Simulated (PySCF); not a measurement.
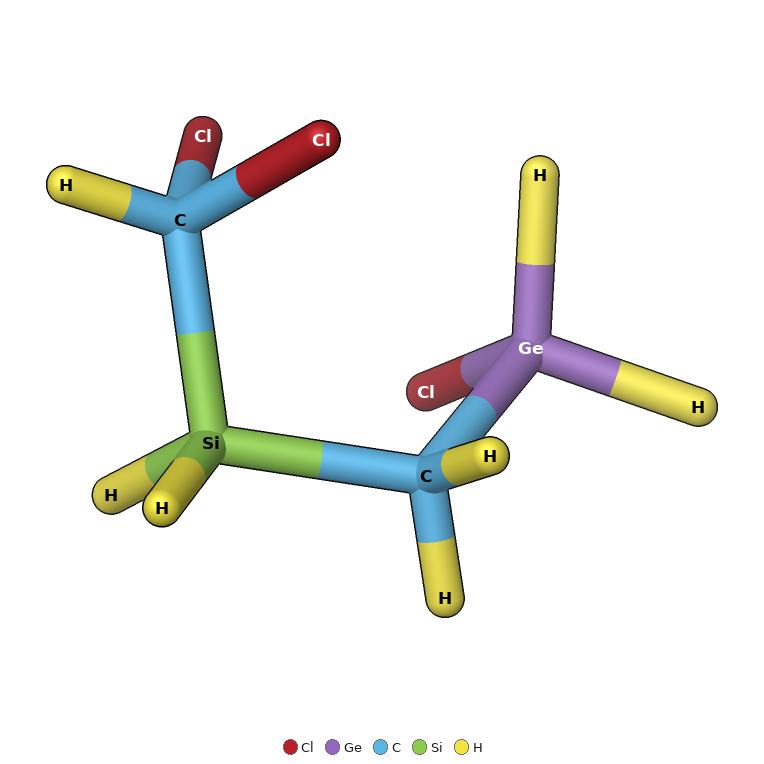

The computed structure is the end point of a GFN2-xTB optimisation. No frequency run is at hand to confirm it as a minimum. Level of theory: CAM-B3LYP/def2-SVPD, gas phase (PySCF 2.14.0). Excitations: vertical, linear response.

Predict the main results.

The species is C2H7Cl3GeSi (`[Cl][GeH2][CH2][SiH2]C(Cl)Cl`).
- dipole moment: 2.57 D
- HOMO energy (Kohn–Sham orbital): −9.55 eV
- LUMO energy (Kohn–Sham orbital): 0.47 eV
- HOMO–LUMO gap: 10.03 eV
- mean static polarisability: 117.3 bohr³
- lowest vertical singlet excitation: 6.48 eV
- its oscillator strength: 0.009
- brightest of the 8 lowest singlets: 7.76 eV
- its oscillator strength: 0.11

The geometry is semi-empirical. Around Ge, Si such bond lengths and angles can be off by a tenth of an ångström or more and by several degrees, and values that hang on the shape move with them.

Run time: the TDDFT CAM-B3LYP/def2-SVPD run behind this (14 atoms in its input) took 39 s of wall time on one thread of AMD EPYC 9R45, with a peak memory of 1.1 GiB. The host was shared with other jobs.
